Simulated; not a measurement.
# Shell filling in a jellium sphere with rs = 3.12 bohr, N = 1 to 7

Which level does each new electron take in a jellium sphere with rs = 3.12 bohr, and at which counts is the cluster hardest to charge further? Each count tries a few candidate levels and keeps the lowest. The background charge grows with the count, so each cluster is neutral; its cation and anion are computed too.

Method: non-relativistic spin-polarised Kohn-Sham, PBE, spherically averaged shells; computed with a radial solver, version 2.

## 1. What is given

* well: a jellium sphere with rs = 3.12 bohr
* functional: PBE
* levels: named by radial order: 1s, 1p, 1d, 2s, 1f and so on
* units: hartree and bohr; summary energies in eV
* configuration carried in: none

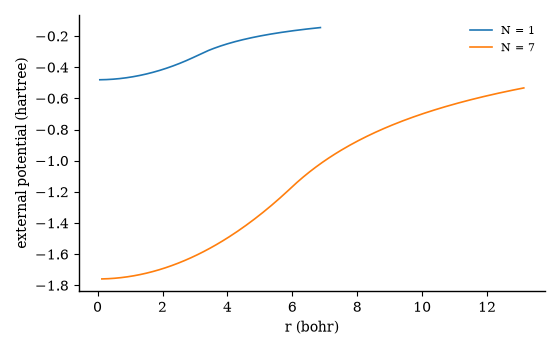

The external potential that the electrons feel, for the smallest and largest background.

## 2. 1 electrons

Next run: add 1s up. Settings of this run:

```ini
kind = jellium
xc = PBE
rs = 3.12  # bohr
electrons = 1
background = 1  # e
configuration = 1s(up 1, down 0)
```

Started as:

```console
$ python run_model.py task.json out
```

task.json names the series; the program runs every candidate in turn, and a move starts from the lowest state found so far. In the records, mag is the spin moment and err the last SCF error.

From the run's result record (rounded, not every field):

```text
{
  "status": "converged",
  "energy_total [hartree]": -0.0408080637,
  "energy_kinetic [hartree]": 0.09513908,
  "energy_external [hartree]": -0.3266733,
  "energy_hartree [hartree]": 0.1434733,
  "energy_xc [hartree]": -0.1450548,
  "energy_background [hartree]": 0.1923077,
  "orbitals [level, occupation, hartree, mean radius in bohr]": [
    ["1s up", 1, -0.131617, 3.18135]
  ],
  "r2_mean [bohr^2]": 12.4924,
  "mag [bohr magneton]": 1,
  "err": 1.8e-09,
  "spill_out [electrons]": 0.4523608
}
```

Lowest: 1s(up 1, down 0).

## 3. Electron number 2

Next run: add 1s down. Settings of this run:

```ini
kind = jellium
xc = PBE
rs = 3.12  # bohr
electrons = 2
background = 2  # e
configuration = 1s2
```

From the run's result record (rounded, not every field):

```text
{
  "status": "converged",
  "energy_total [hartree]": -0.118209674,
  "energy_kinetic [hartree]": 0.163099,
  "energy_external [hartree]": -1.128383,
  "energy_hartree [hartree]": 0.5296668,
  "energy_xc [hartree]": -0.2931311,
  "energy_background [hartree]": 0.6105389,
  "orbitals [level, occupation, hartree, mean radius in bohr]": [
    ["1s up", 1, -0.14228, 3.42307],
    ["1s down", 1, -0.14228, 3.42307]
  ],
  "r2_mean [bohr^2]": 14.11006,
  "mag [bohr magneton]": 0,
  "err": 1.4e-09,
  "spill_out [electrons]": 0.6498987
}
```

Next run: add 1p up. Changed: configuration = 1s(up 1, down 0) 1p(up 1, down 0).

Result:

```text
{
  "status": "converged",
  "energy_total [hartree]": -0.03731876,
  "energy_kinetic [hartree]": 0.2200717,
  "energy_external [hartree]": -1.038575,
  "energy_hartree [hartree]": 0.4563229,
  "energy_xc [hartree]": -0.2856769,
  "energy_background [hartree]": 0.6105389,
  "orbitals [level, occupation, hartree, mean radius in bohr]": [
    ["1s up", 1, -0.199903, 3.15963],
    ["1p up", 1, -0.076376, 4.83608]
  ],
  "r2_mean [bohr^2]": 19.61684,
  "mag [bohr magneton]": 2,
  "err": 1.4e-09,
  "spill_out [electrons]": 0.8969101
}
```

The cation, at the same background. Changed: electrons = 1, configuration = 1s(up 0, down 1).

Result:

```text
{
  "status": "converged",
  "energy_total [hartree]": 0.112475373,
  "energy_kinetic [hartree]": 0.1215529,
  "energy_external [hartree]": -0.6183686,
  "energy_hartree [hartree]": 0.1615279,
  "energy_xc [hartree]": -0.1627757,
  "energy_background [hartree]": 0.6105389,
  "orbitals [level, occupation, hartree, mean radius in bohr]": [
    ["1s down", 1, -0.383899, 2.7992]
  ],
  "r2_mean [bohr^2]": 9.36046,
  "mag [bohr magneton]": -1,
  "err": 1.2e-09,
  "spill_out [electrons]": 0.1695973
}
```

The anion, at the same background (1s2 1p(up 1, down 0)): an occupied level came out unbound, so its energy isn't used.

| candidate | configuration | above the lowest (eV) |
| --- | --- | --- |
| add 1s down | 1s2 | lowest |
| add 1p up | 1s(up 1, down 0) 1p(up 1, down 0) | 2.20 |

The series goes on from 1s2.

## 4. 3 electrons

Next run: add 1p up. Settings of this run:

```ini
kind = jellium
xc = PBE
rs = 3.12  # bohr
electrons = 3
background = 3  # e
configuration = 1s2 1p(up 1, down 0)
```

From the run's result record (rounded, not every field):

```text
{
  "status": "converged",
  "energy_total [hartree]": -0.13979043,
  "energy_kinetic [hartree]": 0.274777,
  "energy_external [hartree]": -2.202187,
  "energy_hartree [hartree]": 1.025784,
  "energy_xc [hartree]": -0.4382124,
  "energy_background [hartree]": 1.200048,
  "orbitals [level, occupation, hartree, mean radius in bohr]": [
    ["1s up", 1, -0.185988, 3.55916],
    ["1p up", 1, -0.0860413, 4.95534],
    ["1s down", 1, -0.170614, 3.41271]
  ],
  "r2_mean [bohr^2]": 18.96253,
  "mag [bohr magneton]": 1,
  "err": 1.4e-09,
  "spill_out [electrons]": 1.000695
}
```

Next run: add 2s up. Changed: configuration = 1s2 2s(up 1, down 0).

Result:

```text
{
  "status": "converged",
  "energy_total [hartree]": -0.0768659086,
  "energy_kinetic [hartree]": 0.2412406,
  "energy_external [hartree]": -2.014505,
  "energy_hartree [hartree]": 0.8801864,
  "energy_xc [hartree]": -0.3838358,
  "energy_background [hartree]": 1.200048,
  "orbitals [level, occupation, hartree, mean radius in bohr]": [
    ["1s up", 1, -0.228637, 3.28335],
    ["2s up", 1, -0.0572741, 8.32531],
    ["1s down", 1, -0.223875, 3.32988]
  ],
  "r2_mean [bohr^2]": 35.11886,
  "mag [bohr magneton]": 1,
  "err": 1.9e-09,
  "spill_out [electrons]": 1.267091
}
```

The cation, at the same background. Changed: electrons = 2, configuration = 1s2.

Result:

```text
{
  "status": "converged",
  "energy_total [hartree]": 0.0175913817,
  "energy_kinetic [hartree]": 0.1889333,
  "energy_external [hartree]": -1.624192,
  "energy_hartree [hartree]": 0.5646788,
  "energy_xc [hartree]": -0.3118773,
  "energy_background [hartree]": 1.200048,
  "orbitals [level, occupation, hartree, mean radius in bohr]": [
    ["1s up", 1, -0.354385, 3.19189],
    ["1s down", 1, -0.354385, 3.19189]
  ],
  "r2_mean [bohr^2]": 11.99325,
  "mag [bohr magneton]": 0,
  "err": 1e-09,
  "spill_out [electrons]": 0.3178811
}
```

The anion, at the same background (1s2 1p(up 2, down 0)): an occupied level came out unbound, so its energy isn't used.

| candidate | configuration | above the lowest (eV) |
| --- | --- | --- |
| add 1p up | 1s2 1p(up 1, down 0) | lowest |
| add 2s up | 1s2 2s(up 1, down 0) | 1.71 |

Kept: 1s2 1p(up 1, down 0).

From the same record, its empty bound levels (hartree) and its density (bohr, e/bohr³):

```text
empty: [["1p down", -0.063618]]
r: [0.1742, 0.6119, 1.05, 1.487, 1.925, 2.363, 2.8, 3.238, 3.676, 4.113, 4.551, 4.989, 5.427, 5.864, 6.302, 6.74, 7.177, 7.615, 8.053, 8.49]
n: [0.01156, 0.01135, 0.01089, 0.0102, 0.009279, 0.008161, 0.00691, 0.005604, 0.004339, 0.003206, 0.002263, 0.001539, 0.00102, 0.0006656, 0.0004298, 0.0002764, 0.0001779, 0.0001146, 7.406e-05, 4.807e-05]
```

## 5. Electron number 4

Next run: add 1p up. Settings of this run:

```ini
kind = jellium
xc = PBE
rs = 3.12  # bohr
electrons = 4
background = 4  # e
configuration = 1s2 1p(up 2, down 0)
```

From the run's result record (rounded, not every field):

```text
{
  "status": "converged",
  "energy_total [hartree]": -0.193263097,
  "energy_kinetic [hartree]": 0.389773,
  "energy_external [hartree]": -3.612362,
  "energy_hartree [hartree]": 1.702029,
  "energy_xc [hartree]": -0.6110432,
  "energy_background [hartree]": 1.93834,
  "orbitals [level, occupation, hartree, mean radius in bohr]": [
    ["1s up", 1, -0.205059, 3.72074],
    ["1p up", 2, -0.112361, 4.86783],
    ["1s down", 1, -0.179594, 3.48984]
  ],
  "r2_mean [bohr^2]": 20.95531,
  "mag [bohr magneton]": 2,
  "err": 4.1e-10,
  "spill_out [electrons]": 1.213797
}
```

Next run: add 1p down. Changed: configuration = 1s2 1p(up 1, down 1).

Result:

```text
{
  "status": "converged",
  "energy_total [hartree]": -0.175916871,
  "energy_kinetic [hartree]": 0.3823008,
  "energy_external [hartree]": -3.598393,
  "energy_hartree [hartree]": 1.68983,
  "energy_xc [hartree]": -0.5879944,
  "energy_background [hartree]": 1.93834,
  "orbitals [level, occupation, hartree, mean radius in bohr]": [
    ["1s up", 1, -0.197747, 3.62787],
    ["1p up", 1, -0.101, 4.915],
    ["1s down", 1, -0.197747, 3.62787],
    ["1p down", 1, -0.101, 4.915]
  ],
  "r2_mean [bohr^2]": 21.38098,
  "mag [bohr magneton]": 0,
  "err": 1.9e-09,
  "spill_out [electrons]": 1.239568
}
```

Next run: add 2s up. Changed: configuration = 1s2 1p(up 1, down 0) 2s(up 1, down 0).

Result:

```text
{
  "status": "converged",
  "energy_total [hartree]": -0.107996212,
  "energy_kinetic [hartree]": 0.368624,
  "energy_external [hartree]": -3.40988,
  "energy_hartree [hartree]": 1.540534,
  "energy_xc [hartree]": -0.5456138,
  "energy_background [hartree]": 1.93834,
  "orbitals [level, occupation, hartree, mean radius in bohr]": [
    ["1s up", 1, -0.244571, 3.53796],
    ["1p up", 1, -0.14279, 4.77675],
    ["2s up", 1, -0.0586649, 7.56509],
    ["1s down", 1, -0.222054, 3.49888]
  ],
  "r2_mean [bohr^2]": 30.72674,
  "mag [bohr magneton]": 2,
  "err": 1.2e-09,
  "spill_out [electrons]": 1.554077
}
```

The cation, at the same background. Changed: electrons = 3, configuration = 1s2 1p(up 1, down 0).

Result:

```text
{
  "status": "converged",
  "energy_total [hartree]": -0.00581980812,
  "energy_kinetic [hartree]": 0.3153832,
  "energy_external [hartree]": -2.88056,
  "energy_hartree [hartree]": 1.08565,
  "energy_xc [hartree]": -0.4646331,
  "energy_background [hartree]": 1.93834,
  "orbitals [level, occupation, hartree, mean radius in bohr]": [
    ["1s up", 1, -0.373672, 3.44454],
    ["1p up", 1, -0.265215, 4.43001],
    ["1s down", 1, -0.355885, 3.31212]
  ],
  "r2_mean [bohr^2]": 16.16971,
  "mag [bohr magneton]": 1,
  "err": 1e-09,
  "spill_out [electrons]": 0.5819092
}
```

The anion, at the same background (1s2 1p(up 3, down 0)): an occupied level came out unbound, so its energy isn't used.

| candidate | configuration | above the lowest (eV) |
| --- | --- | --- |
| add 1p up | 1s2 1p(up 2, down 0) | lowest |
| add 1p down | 1s2 1p(up 1, down 1) | 0.472 |
| add 2s up | 1s2 1p(up 1, down 0) 2s(up 1, down 0) | 2.32 |

Lowest: 1s2 1p(up 2, down 0).

## 6. 5 electrons

Next run: add 1p up. Settings of this run:

```ini
kind = jellium
xc = PBE
rs = 3.12  # bohr
electrons = 5
background = 5  # e
configuration = 1s2 1p(up 3, down 0)
```

From the run's result record (rounded, not every field):

```text
{
  "status": "converged",
  "energy_total [hartree]": -0.270197921,
  "energy_kinetic [hartree]": 0.4953306,
  "energy_external [hartree]": -5.313359,
  "energy_hartree [hartree]": 2.531006,
  "energy_xc [hartree]": -0.7947304,
  "energy_background [hartree]": 2.811556,
  "orbitals [level, occupation, hartree, mean radius in bohr]": [
    ["1s up", 1, -0.215063, 3.8827],
    ["1p up", 3, -0.129469, 4.91169],
    ["1s down", 1, -0.181969, 3.59358]
  ],
  "r2_mean [bohr^2]": 22.64708,
  "mag [bohr magneton]": 3,
  "err": 9.2e-10,
  "spill_out [electrons]": 1.36112
}
```

Next run: add 1p down. Changed: configuration = 1s2 1p(up 2, down 1).

Result:

```text
{
  "status": "converged",
  "energy_total [hartree]": -0.241410661,
  "energy_kinetic [hartree]": 0.4850338,
  "energy_external [hartree]": -5.291772,
  "energy_hartree [hartree]": 2.511811,
  "energy_xc [hartree]": -0.7580383,
  "energy_background [hartree]": 2.811556,
  "orbitals [level, occupation, hartree, mean radius in bohr]": [
    ["1s up", 1, -0.210634, 3.81666],
    ["1p up", 2, -0.122388, 4.94083],
    ["1s down", 1, -0.200578, 3.72902],
    ["1p down", 1, -0.108711, 4.97027]
  ],
  "r2_mean [bohr^2]": 23.09562,
  "mag [bohr magneton]": 1,
  "err": 1.8e-09,
  "spill_out [electrons]": 1.400291
}
```

Next run: add 2s up. Changed: configuration = 1s2 1p(up 2, down 0) 2s(up 1, down 0).

Result:

```text
{
  "status": "converged",
  "energy_total [hartree]": -0.173786431,
  "energy_kinetic [hartree]": 0.4862962,
  "energy_external [hartree]": -5.106388,
  "energy_hartree [hartree]": 2.361562,
  "energy_xc [hartree]": -0.7268125,
  "energy_background [hartree]": 2.811556,
  "orbitals [level, occupation, hartree, mean radius in bohr]": [
    ["1s up", 1, -0.249174, 3.73823],
    ["1p up", 2, -0.157179, 4.83349],
    ["2s up", 1, -0.0607674, 7.20586],
    ["1s down", 1, -0.215917, 3.65334]
  ],
  "r2_mean [bohr^2]": 29.38177,
  "mag [bohr magneton]": 3,
  "err": 1.9e-09,
  "spill_out [electrons]": 1.726338
}
```

The cation, at the same background. Changed: electrons = 4, configuration = 1s2 1p(up 2, down 0).

Result:

```text
{
  "status": "converged",
  "energy_total [hartree]": -0.066049942,
  "energy_kinetic [hartree]": 0.4321951,
  "energy_external [hartree]": -4.444699,
  "energy_hartree [hartree]": 1.773893,
  "energy_xc [hartree]": -0.6389943,
  "energy_background [hartree]": 2.811556,
  "orbitals [level, occupation, hartree, mean radius in bohr]": [
    ["1s up", 1, -0.378396, 3.65086],
    ["1p up", 2, -0.281424, 4.55722],
    ["1s down", 1, -0.350419, 3.43455]
  ],
  "r2_mean [bohr^2]": 18.76762,
  "mag [bohr magneton]": 2,
  "err": 1.6e-09,
  "spill_out [electrons]": 0.7583304
}
```

The anion, at the same background (1s2 1p(up 3, down 1)): an occupied level came out unbound, so its energy isn't used.

| candidate | configuration | above the lowest (eV) |
| --- | --- | --- |
| add 1p up | 1s2 1p(up 3, down 0) | lowest |
| add 1p down | 1s2 1p(up 2, down 1) | 0.783 |
| add 2s up | 1s2 1p(up 2, down 0) 2s(up 1, down 0) | 2.62 |

The series goes on from 1s2 1p(up 3, down 0).

[end of part 1 of 2]
